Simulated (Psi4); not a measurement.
CHNS: single-point calculation

System: CHNS (isothiocyanic acid).
Method: PBE/6-311+G**, RKS (Psi4 1.11).

The geometry comes from this level: PBE0-D4/def2-TZVP.

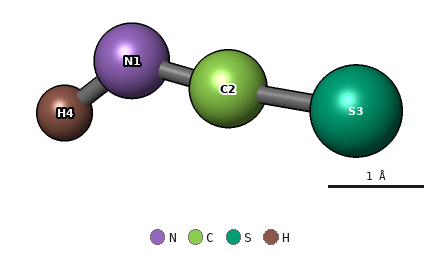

Figure 1. The input geometry (ball-and-stick view, seen at a tilt; atoms are numbered from 1 in the order of the input). Bond lengths as drawn: C–N 1.20 Å, C–S 1.56 Å and H–N 1.00 Å.

## Input file (job.dat)
```
memory 1600 mb

molecule mol {
  0 1
  N     -0.250070     0.634650    -0.475270
  C      0.306250    -0.206190     0.170680
  S      1.162880    -1.237190     0.975330
  H     -1.219070     0.808720    -0.670740
  symmetry c1
}

set globals {
  basis 6-311+G**
  reference rks
  puream true
  scf_type pk
  dft_radial_points 250
  dft_spherical_points 1202
}

energy("pbe")
```

Run as:
```bash
psi4 -n 1 job.dat job.out
```

## Output
```
Psi4 1.11 release

   => Loading Basis Set <=

    Name: 6-311+G**
    Role: ORBITAL
    Keyword: BASIS

         ---------------------------------------------------------
                                   SCF
                              RKS Reference
                        1 Threads,   1525 MiB Core
         ---------------------------------------------------------

  ==> Geometry <==

    Molecular point group: c1
    Full point group: C1

    Geometry (in Angstrom), charge = 0, multiplicity = 1:

       Center              X                  Y                   Z               Mass
    ------------   -----------------  -----------------  -----------------  -----------------
         N           -0.862523459358     1.182735446420    -0.914384044980    14.003074004430
         C           -0.306203459358     0.341895446420    -0.268434044980    12.000000000000
         S            0.550426540642    -0.689104553580     0.536215955020    31.972071174400
         H           -1.831523459358     1.356805446420    -1.109854044980     1.007825032230

  Running in c1 symmetry.

  Rotational constants: A =     36.96829  B =      0.19788  C =      0.19683 [cm^-1]
  Rotational constants: A = 1108281.33181  B =   5932.39680  C =   5900.81100 [MHz]
  Nuclear repulsion =   80.201261281549932

  Charge       = 0
  Multiplicity = 1
  Electrons    = 30
  Nalpha       = 15
  Nbeta        = 15

  ==> Algorithm <==

  SCF Algorithm Type is PK.
  DIIS enabled.
  MOM disabled.
  Fractional occupation disabled.
  Guess Type is SAD.
  Energy threshold   = 1.00e-06
  Density threshold  = 1.00e-06
  Integral threshold = 1.00e-12

  ==> Primary Basis <==

  Basis Set: 6-311+G**
    Blend: 6-311+G**
    Number of shells: 38
    Number of basis functions: 80
    Number of Cartesian functions: 83
    Spherical Harmonics?: true
    Max angular momentum: 2

  ==> DFT Potential <==

   => LibXC <=

    Version 7.1.2

   => Composite Functional: PBE <=

    PBE GGA Exchange-Correlation Functional

    Deriv               =              1
    GGA                 =           TRUE
    Meta                =          FALSE

    Exchange Hybrid     =          FALSE
    MP2 Hybrid          =          FALSE

   => Exchange Functionals <=

    1.0000     XC_GGA_X_PBE

   => Correlation Functionals <=

    1.0000     XC_GGA_C_PBE

   => LibXC Density Thresholds  <==

    XC_GGA_C_PBE:  1.00E-12
    XC_GGA_X_PBE:  1.00E-15

   => Molecular Quadrature <=

    Radial Scheme          =       TREUTLER
    Pruning Scheme         =           NONE
    Nuclear Scheme         =       TREUTLER

    Blocking Scheme        =         OCTREE
    BS radius alpha        =              1
    Pruning alpha          =              1
    Radial Points          =            250
    Spherical Points       =           1202
    Total Points           =        1153342
    Total Blocks           =           7648
    Max Points             =            256
    Max Functions          =             76
    Weights Tolerance      =       1.00E-15

  ==> Integral Setup <==

  Using in-core PK algorithm.
   Calculation information:
      Number of atoms:                   4
      Number of AO shells:              38
      Number of primitives:             69
      Number of atomic orbitals:        83
      Number of basis functions:        80

      Integral cutoff                 1.00e-12
      Number of threads:                 1

  Performing in-core PK
  Using 10500840 doubles for integral storage.
  We computed 252515 shell quartets total.
  Whereas there are 274911 unique shell quartets.

  ==> DiskJK: Disk-Based J/K Matrices <==

    J tasked:                  Yes
    K tasked:                   No
    wK tasked:                  No
    Memory [MiB]:              312
    Schwarz Cutoff:          1E-12

  Cached 33.3% of DFT collocation blocks in 0.707 [GiB].

  Minimum eigenvalue in the overlap matrix is 1.7411942159E-04.
  Reciprocal condition number of the overlap matrix is 2.6637536470E-05.
    Using symmetric orthogonalization.

  ==> Pre-Iterations <==

  SCF Guess: Superposition of Atomic Densities via on-the-fly atomic UHF (no occupation information).

   -------------------------
    Irrep   Nso     Nmo
   -------------------------
     A         80      80
   -------------------------
    Total      80      80
   -------------------------

  ==> Iterations <==

                        Total Energy        Delta E     RMS |[F,P]|

   @RKS iter SAD:  -491.09176355968259   -4.91092e+02   0.00000e+00
   @RKS iter   1:  -490.85201793557110    2.39746e-01   1.39512e-02 ADIIS/DIIS
   @RKS iter   2:  -486.20287928240714    4.64914e+00   2.90270e-02 ADIIS/DIIS
   @RKS iter   3:  -491.37432840800727   -5.17145e+00   2.78725e-03 ADIIS/DIIS
   @RKS iter   4:  -491.31108631383489    6.32421e-02   4.98115e-03 ADIIS/DIIS
   @RKS iter   5:  -491.39382312512510   -8.27368e-02   1.28125e-03 ADIIS/DIIS
   @RKS iter   6:  -491.39911552106008   -5.29240e-03   5.04241e-04 ADIIS/DIIS
   @RKS iter   7:  -491.39981346456210   -6.97944e-04   6.28022e-05 DIIS
   @RKS iter   8:  -491.39982215753651   -8.69297e-06   2.52535e-05 DIIS
   @RKS iter   9:  -491.39982481139003   -2.65385e-06   2.52277e-06 DIIS
   @RKS iter  10:  -491.39982483474495   -2.33549e-08   5.83893e-07 DIIS
  Energy and wave function converged.

  ==> Post-Iterations <==

   Electrons on quadrature grid:
      Ntotal   =   29.9999999976 ; deviation = -2.407e-09

    Orbital Energies [Eh]
    ---------------------

    Doubly Occupied:

       1A    -88.048644     2A    -14.016666     3A     -9.990303
       4A     -7.685408     5A     -5.707501     6A     -5.701210
       7A     -5.699424     8A     -0.884522     9A     -0.728377
      10A     -0.566353    11A     -0.411743    12A     -0.371757
      13A     -0.371517    14A     -0.252546    15A     -0.238596

    Virtual:

      16A     -0.074604    17A     -0.038966    18A     -0.020534
      19A      0.026831    20A      0.035176    21A      0.047993
      22A      0.049410    23A      0.078100    24A      0.085728
      25A      0.087362    26A      0.131195    27A      0.144825
      28A      0.170163    29A      0.180740    30A      0.204894
      31A      0.250591    32A      0.287737    33A      0.309198
      34A      0.309953    35A      0.454825    36A      0.484709
      37A      0.503588    38A      0.568190    39A      0.606425
      40A      0.650304    41A      0.696588    42A      0.698478
      43A      0.703758    44A      0.735933    45A      0.770694
      46A      0.806929    47A      0.851092    48A      0.870051
      49A      1.092232    50A      1.142457    51A      1.196196
      52A      1.244273    53A      1.277605    54A      1.470254
      55A      1.497138    56A      1.547167    57A      1.621582
      58A      1.623648    59A      1.847871    60A      1.973932
      61A      2.152658    62A      2.262460    63A      2.409597
      64A      2.473403    65A      2.482124    66A      2.714402
      67A      2.743959    68A      2.882972    69A      3.177347
      70A      3.217782    71A      3.791824    72A      3.954332
      73A      4.749618    74A      7.752875    75A     17.049931
      76A     17.050709    77A     17.341374    78A     23.669369
      79A     35.416702    80A    188.266202

    Final Occupation by Irrep:
              A
    DOCC [    15 ]
    NA   [    15 ]
    NB   [    15 ]

  @RKS Final Energy:  -491.39982483474495

   => Energetics <=

    Nuclear Repulsion Energy =             80.2012612815499324
    One-Electron Energy =                -834.8074830995258253
    Two-Electron Energy =                 301.2928910400171958
    DFT Exchange-Correlation Energy =     -38.0864940567862504
    Empirical Dispersion Energy =           0.0000000000000000
    VV10 Nonlocal Energy =                  0.0000000000000000
    Total Energy =                       -491.3998248347449476

Computation Completed

Properties will be evaluated at   0.000000,   0.000000,   0.000000 [a0]

Properties computed using the SCF density matrix

 Multipole Moments:

 ------------------------------------------------------------------------------------
     Multipole            Electronic (a.u.)      Nuclear  (a.u.)        Total (a.u.)
 ------------------------------------------------------------------------------------

 L = 1.  Multiply by 2.5417464519 to convert [e a0] to [Debye]
 Dipole X            :          0.9636467           -1.6999670           -0.7363203
 Dipole Y            :         -1.0692776            1.2503437            0.1810661
 Dipole Z            :          0.8399652           -1.0236483           -0.1836831
 Magnitude           :                                                    0.7801871

 ------------------------------------------------------------------------------------

	total time  =         36 seconds =       0.60 minutes

    Psi4 run time: 0:00:36.14
```

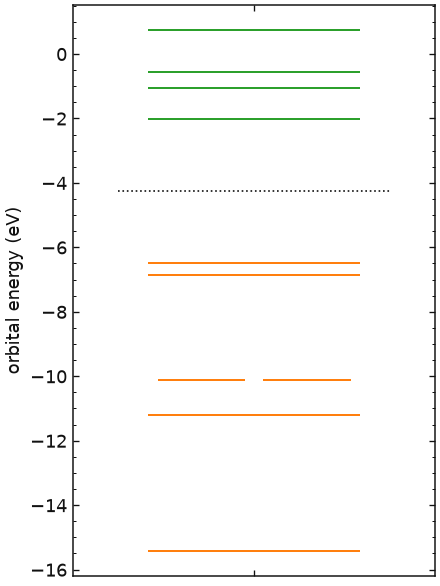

Figure 2. Orbital energies near the frontier; the dotted line parts filled from empty levels, and levels within 0.02 eV of each other stand side by side. Highest filled −6.49 eV, lowest empty −2.03 eV, 4.46 eV apart.

## Key numbers

| quantity | value |
| --- | --- |
| outcome | converged |
| total energy | −491.399825 hartree |
| basis functions | 80 |
| HOMO | −6.49 eV |
| LUMO | −2.03 eV |
| dipole moment | 1.98 D |
| hardware | 1 thread of Intel Xeon @ 2.70GHz, 189 GiB of memory available, shared host |
| wall time | 38 s |
| peak memory | 1.1 GiB |
